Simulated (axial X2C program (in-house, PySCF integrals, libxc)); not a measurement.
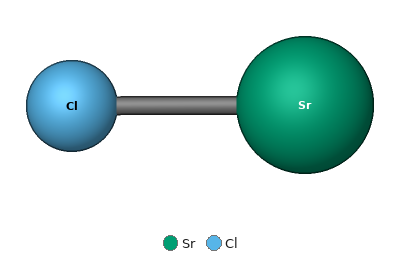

The molecule at the reference distance of 2.458 Å.

# SrCl⁺: relativistic diatomic calculation

- system: SrCl⁺, single determinant with Ω = 0. The distance is the PBE0 minimum at charge 1.
- method: expectation values, HF and Kohn-Sham, two-component X2C with atomic mean-field Coulomb and Gaunt terms, Sr dyall-cv3z, Cl dyall-av3z (cores contracted) (axial X2C program (in-house, PySCF integrals, libxc))

**Input**
```
{"zs": [38, 17], "q": 1, "bas": ["dyall-cv3z", "dyall-av3z"], "r0": 2.84, "levels": ["PBE0", "HF", "BP86", "LDA", "BHandHLYP"], "nst": 3}
```

The line is the task of a batch: nuclear charges, charge, bases, the levels to run, a first guess of the distance and further settings. This report covers the levels named above. The log is that of the reference distance, started from orbitals converged before.

The run was one of a batch that the task file lists, launched with:
```bash
python <driver script> task.json out
```

**Output**
```
two-component X2C + atomic mean field  PBE0
basis functions 195  fitting functions 991  grid points 5083
iter        total energy     max residual
   1      -3639.112978697     5.91e-05
   2      -3639.112978698     8.78e-06
converged
one-electron -5300.14701833  Coulomb 1657.14235165  exact exchange -32.89690708  xc functional -100.88011888  nuclear repulsion 139.07586585  atomic mean-field constant -1.40715191
```

**Expectation values by level of theory**

| quantity | PBE0 | HF | BP86 | LDA | BHandHLYP |
| --- | --- | --- | --- | --- | --- |
| effective field for an electron dipole moment (GV/cm) | – | – | – | – | – |
| field gradient at the first nucleus (a.u.) | −1.14 | −1.19 | −1.16 | −1.19 | −1.19 |
| field gradient at the second nucleus (a.u.) | 0.126 | −0.0667 | 0.119 | 0.126 | 0.0415 |
| A∥/gI, first nucleus (MHz) | – | – | – | – | – |
| A∥/gI, second nucleus (MHz) | – | – | – | – | – |

Each column comes from one determinant, in a basis with contracted cores. A dash marks a value that vanishes by symmetry, wasn't computed or didn't converge. The levels disagree widely: the field gradient at the second nucleus runs from −0.0667 to 0.126 a.u. These values aren't reliable properties of the molecule.

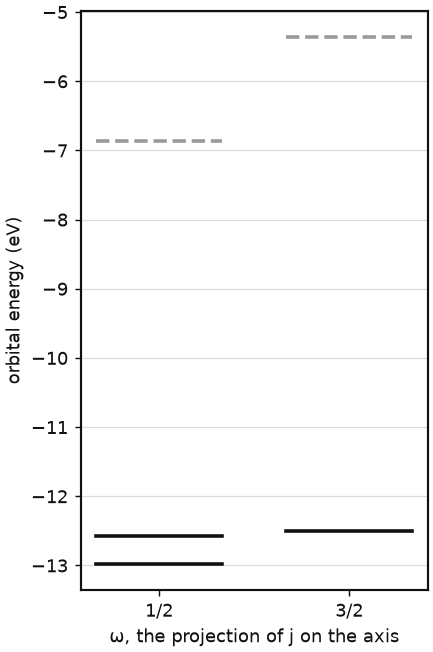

Orbital energies (PBE0) near the frontier at 2.46 Å, filled (solid) and empty (dashed); the Kramers partners at −ω are degenerate and not drawn. The highest filled spinor (3/2; 87 % Cl p, 8 % Sr d) lies at −12.50 eV, the lowest empty one (1/2; 71 % Sr s, 10 % Sr p) at −6.87 eV.

**Results in brief**

- outcome: converged; the levels of theory disagree widely
- hardware: 1 thread of AMD EPYC (Zen 3), 24 GiB of memory available, shared host
- wall time: 2.2 s
- peak memory: 0.36 GiB
